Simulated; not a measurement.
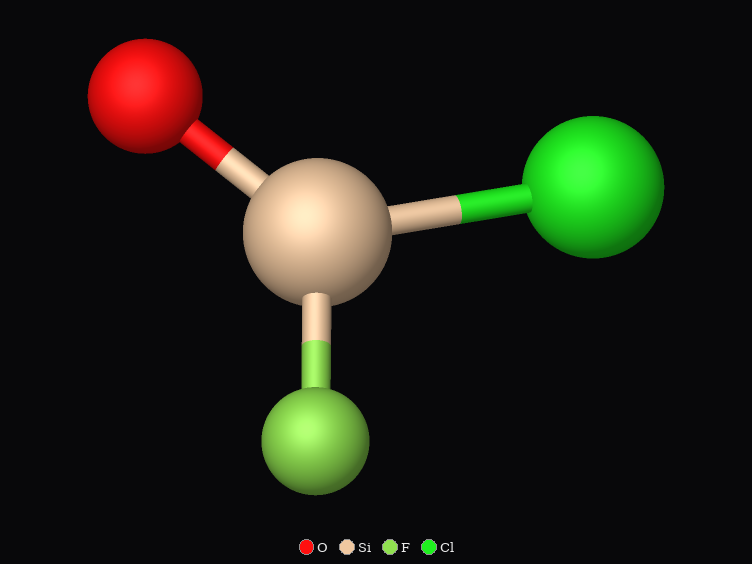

The picture shows a molecular structure as a ball-and-stick model.

Count the atoms of each element.

Answer. SiClOF, 4 atoms: 1 silicon, 1 chlorine, 1 oxygen and 1 fluorine.

How many bonds of each kind are drawn?

Answer. 1 O–Si, 1 F–Si, 1 Cl–Si. Sticks follow a distance rule.

Which point group does it belong to?

Answer. Cs.

How many atoms are distinct by symmetry?

Answer. 4: 1 O, 1 Si, 1 F, 1 Cl.

The parts below concern this one geometry. Atoms keep their numbers from picture to picture. Computed geometry: PBE0-D4/def2-TZVP optimisation. No frequency run is at hand to confirm it as a minimum.

### Dipole moment

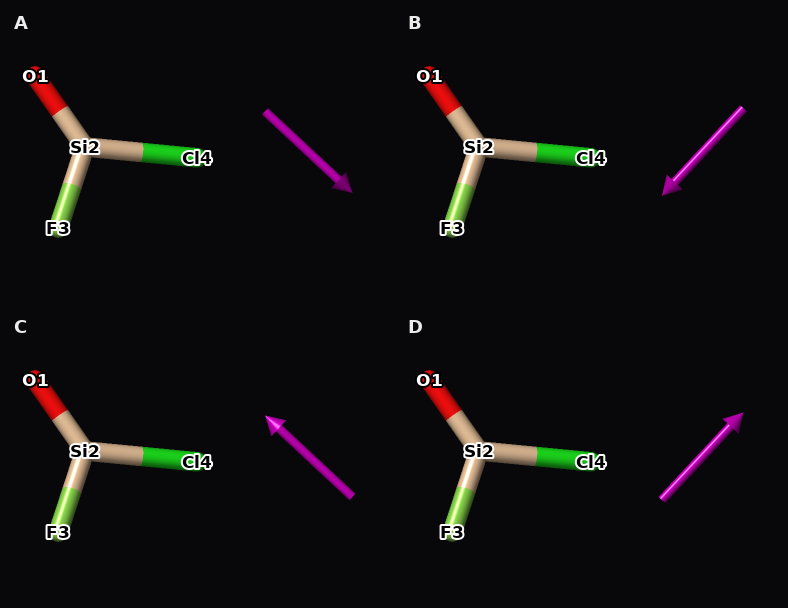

The same molecule four times, each with an arrow. No frequency run is at hand to confirm it as a minimum. Properties computed with RKS PBE0-D4/def2-TZVP.

Which arrow points along the dipole moment, from the negative to the positive end?

Answer. A. The dipole moment is 2.89 D; it points from the side of O1 to the side of Cl4 (the outermost atoms at the two ends).

### Electronic properties

No frequency run is at hand to confirm it as a minimum. Properties computed with RKS PBE0-D4/def2-TZVPP.

What is the LUMO energy (Kohn–Sham orbital)?

Answer. −1.88 eV.

Give the HOMO energy (Kohn–Sham orbital) at this level.

Answer. −9.13 eV.

### Charges

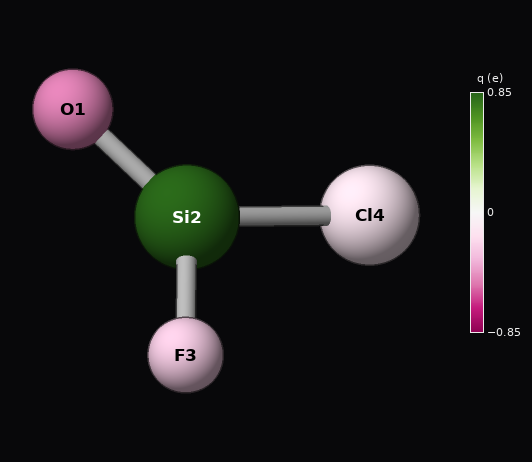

Atoms are coloured by their Mulliken charges. No frequency run is at hand to confirm it as a minimum. Method: RKS PBE0-D4/def2-TZVP.

Which atom carries the highest charge (most positive or least negative)?

Answer. Si2 (0.84 e).

And the lowest?

Answer. O1 (−0.47 e).

List the Mulliken charges.

| atom | value (e) |
| --- | --- |
| O1 | −0.47 |
| Si2 | 0.84 |
| F3 | −0.24 |
| Cl4 | −0.12 |

Mulliken values depend strongly on the basis set and can even reverse the polarity of a bond.

Wall-clock times with 4 atoms in the input: PBE0-D4/def2-TZVPP, 1.2 s; PBE0-D4/def2-TZVP, 10 s. They ran on 2 threads of Intel Xeon Platinum 8488C. Launch command: `dft run in.yaml --threads 2 --pin off --events-out ev --progress --plain --max-ram 4352MiB`. The times give a sense of scale, and aren't a controlled comparison. The hosts were shared with other jobs. The program was a development build.
